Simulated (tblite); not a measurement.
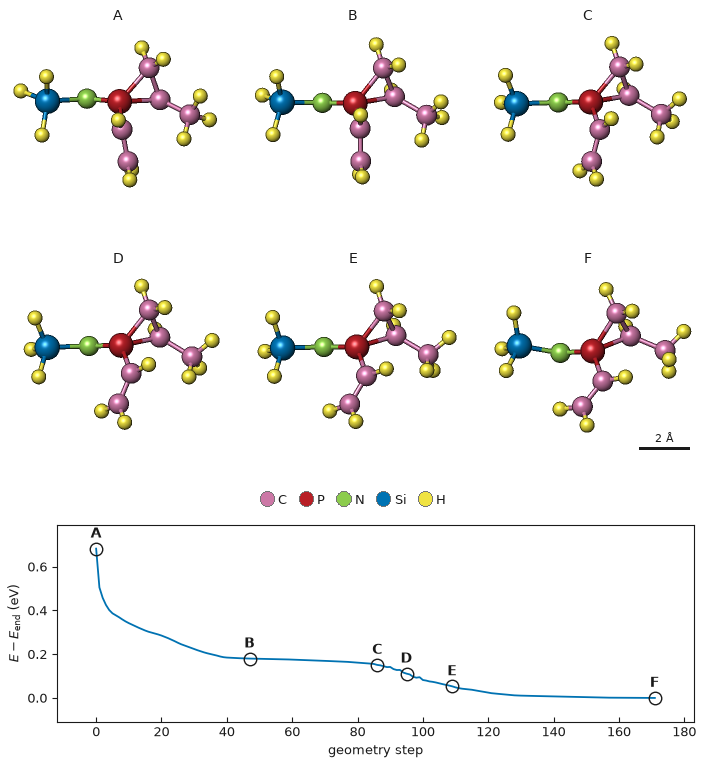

Frames of a relaxation of C₅H₁₂NPSi, marked on the history of the run. A ball-and-stick model, seen from a free direction.

All numbers below come from tblite 0.8.0, GFN2-xTB geometry optimisation, gas phase. 

Question: What happens along the run?

Answer: The atom that moves furthest after the best rigid fit is an H atom (1.90 Å). By element the largest moves are H 1.90 Å, C 0.77 Å, N 0.47 Å, Si 0.36 Å, P 0.31 Å. Among the contacts that change: N–Si 1.781 → 1.723 Å, C–C 1.513 → 1.555 Å, C–H 1.118 → 1.083 Å, H–Si 1.487 → 1.460 Å. Among the angles between lasting bonds that change: C–P–C 119.4° → 108.0°, P–N–Si 120.7° → 130.3°, N–P–C 117.3° → 125.1°. Groups turn about C–P by about 80°, C–C by about 70°, N–P by about 35°. The energy falls by 0.683 eV in 171 geometry steps. From step 0 to 47: an H atom moves most (0.59 Å), energy −0.503 eV. From step 47 to 86: an H atom moves most (0.65 Å), energy −0.029 eV. From step 86 to 95: H atoms move most (0.37 Å), energy −0.040 eV. From step 95 to 109: an H atom moves most (0.33 Å), energy −0.058 eV. From step 109 to 171: an H atom moves most (0.55 Å), energy −0.053 eV.

| step | E − E(0), eV |
| --- | --- |
| 0 | 0.0000 |
| 1 | -0.1774 |
| 2 | -0.2249 |
| 3 | -0.2573 |
| 4 | -0.2807 |
| 5 | -0.2958 |
| 6 | -0.3046 |
| 7 | -0.3136 |
| 8 | -0.3235 |
| 9 | -0.3327 |
| 10 | -0.3406 |
| 18 | -0.3882 |
| 27 | -0.4425 |
| 35 | -0.4819 |
| 44 | -0.5011 |
| 52 | -0.5043 |
| 61 | -0.5078 |
| 69 | -0.5126 |
| 78 | -0.5187 |
| 86 | -0.5315 |
| 95 | -0.5714 |
| 103 | -0.6090 |
| 112 | -0.6404 |
| 120 | -0.6582 |
| 129 | -0.6715 |
| 137 | -0.6747 |
| 146 | -0.6772 |
| 154 | -0.6801 |
| 163 | -0.6822 |
| 171 | -0.6826 |

Run time: the GFN2-xTB geometry optimisation behind this (20 atoms in its input) took 1.3 s (wall time) on one thread of Arm Neoverse V2, with a peak memory of 0.18 GiB. The host was shared with other jobs.
